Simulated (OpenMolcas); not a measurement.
# CH6AlFSi (SMILES C[SiH2][AlH][F]) at UPBE/ANO-RCC-VDZP (DKH2, RICD fitting, scramble 0.25)

We compute the energy along one coordinate of CH6AlFSi. 

The calculation is run with OpenMolcas 26.06.

4 further runs of the same task are left out: 4 set aside as unsound or not needed. Runs told in other sessions of the task aren't counted.

## 1. Starting point

The species is CH6AlFSi (10 atoms), meant as a singlet with charge 0. As SMILES, `C[SiH2][AlH][F]`. The shape is that of a PBE0-D4/def2-TZVP optimisation. This is one conformer, not always the lowest.

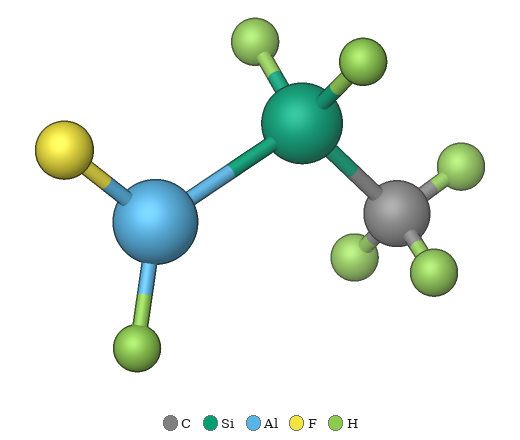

Viewed from a chosen angle; carbon grey, silicon teal, aluminium blue, fluorine yellow, hydrogen green.

## 2. The energy along one coordinate at UPBE/ANO-RCC-VDZP (DKH2, RICD fitting, scramble 0.25)

Input file point1.xyz:

```xyz
10
R = 3.277
C      0.970071    -0.443941    -1.123629
Si     0.273471    -1.780341     0.004171
Al     1.081271    -4.027941    -0.555429
F      0.489471    -5.290441     0.336171
H     -0.171000     2.504900    -0.262800
H      0.690871    -0.625241    -2.163829
H      2.060571    -0.414941    -1.069229
H     -1.217929    -1.768041    -0.064329
H      0.631571    -1.475641     1.421571
H      2.121871    -4.423941    -1.684929
```

Input file job.input:

```
* CH6AlFSi Kohn-Sham DFT

&GATEWAY
  Coord=point1.xyz
  Basis=ANO-RCC-VDZP
  Group=NoSym
  RICD

&SEWARD

&SCF
  UHF
  KSDFT=PBE
  Scramble=0.25
  PrOrbitals=0
>>> ForEach K in (1, 2, 3, 4, 5, 6, 7, 8, 9)

&GATEWAY
  Coord=$CurrDir/point$K.xyz
  Basis=ANO-RCC-VDZP
  Group=NoSym
  RICD

&SEWARD

&SCF
  UHF
  KSDFT=PBE
  PrOrbitals=0
  FileOrb=$Project.UhfOrb
>>> EndDo
```

Started as:

```console
$ export MOLCAS_MEM=1860
$ pymolcas job.input > job.log
```

Output:

```text
--- Start Module: gateway ---
[...]
--- Stop Module: gateway /rc=_RC_ALL_IS_WELL_ ---
[...]
      Basis functions           94
[...]
       Convergence after  27 Iterations
[...]
::    Total KS-DFT energy                            -674.1478180623
[...]
--- Start Module: seward ---
[...]
--- Stop Module: seward /rc=_RC_ALL_IS_WELL_ ---
[...]
--- Start Module: scf ---
[...]
       Convergence after  10 Iterations
[...]
::    Total KS-DFT energy                            -674.3116017631
[...]
      Total spin, S                                    -0.0000000000
[...]
      Total electronic charge=   48.000000
      Total            charge=   -0.000000
[...]
      Dipole Moment (debye):
      Origin of the operator (angstrom)=   -0.1171   -0.8993    0.3154
                   X=  6.5472E-01               Y=  2.2799E+00               Z= -1.1887E+00           Total=  2.6532E+00
      Quadrupole Moment (debye*angstrom):
[...]
--- Stop Module: scf /rc=_RC_ALL_IS_WELL_ ---
[...]
```

Wall time 3.4 min (1 thread of Arm Neoverse V1, shared host); peak memory 0.095 GiB.

The scan, from its lowest point:

```csv
H5–C1 (Å),energy (kJ/mol)
3.277,457.5
2.621,437.4
2.184,371.5
1.857,267.4
1.584,158.1
1.365,65.9
1.201,12.2
1.092,0.0
0.983,27.5
```

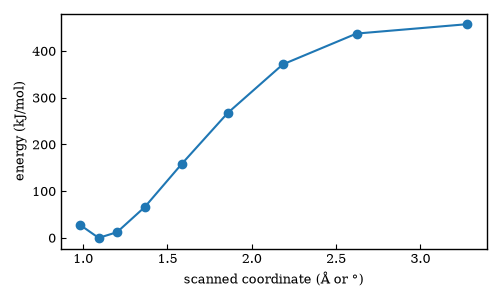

Energy along the scan.

## 3. Summary of results

At UPBE/ANO-RCC-VDZP (DKH2, RICD fitting, scramble 0.25):

| quantity | value |
| --- | --- |
| lowest energy of the scan | -674.32209 Eh |
